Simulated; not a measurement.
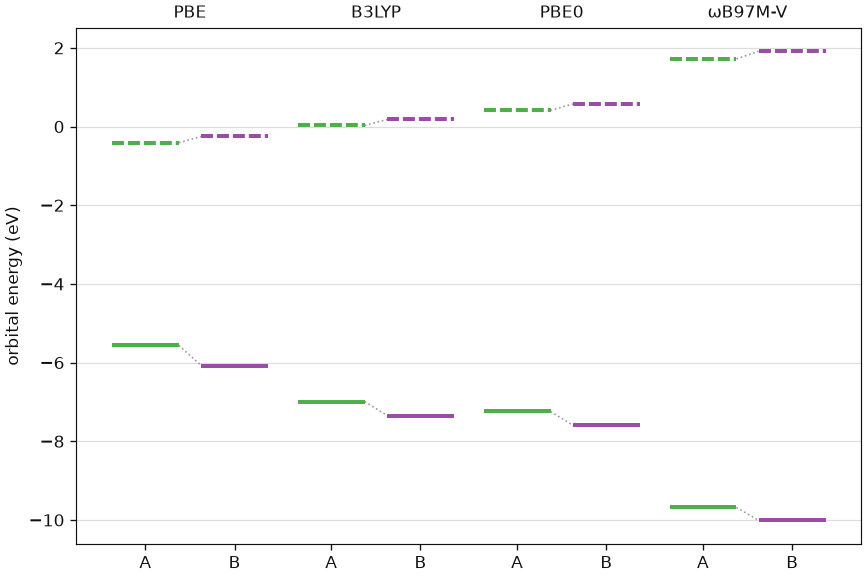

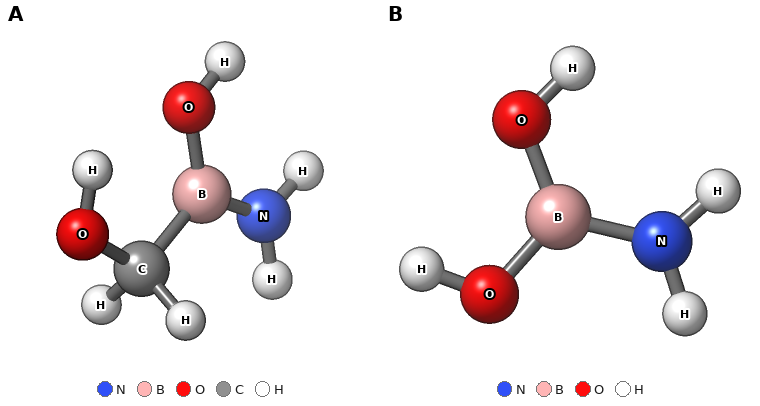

One change: A, CH₆BNO₂ (SMILES NB(O)CO), becomes B, BNH₄O₂ (SMILES NB(O)O). CH₃O (bound through C) on B is replaced by OH. HOMO (solid) and LUMO (dashed) computed in def2-TZVPP at PBE0-D4/def2-TZVP geometries, both minima by their frequencies, gas phase. Empty levels above zero depend strongly on the basis.

What does the change do to HOMO and LUMO?

Answer. PBE: the HOMO falls by 0.51 eV, the LUMO rises by 0.16 eV, and the separation goes from 5.15 to 5.82 eV. B3LYP: the HOMO falls by 0.35 eV, the LUMO rises by 0.15 eV, and the separation goes from 7.02 to 7.52 eV. PBE0: the HOMO falls by 0.35 eV, the LUMO rises by 0.16 eV, and the separation goes from 7.65 to 8.17 eV. ωB97M-V: the HOMO falls by 0.33 eV, the LUMO rises by 0.19 eV, and the separation goes from 11.40 to 11.92 eV.

Do the functionals agree on the effect?

Answer. They agree on the direction for both levels; the HOMO shift lies between −0.51 and −0.33 eV and the LUMO shift between 0.15 and 0.19 eV, while the separations themselves differ by up to 6.2 eV between functionals.

Note: one conformer of each flexible molecule.
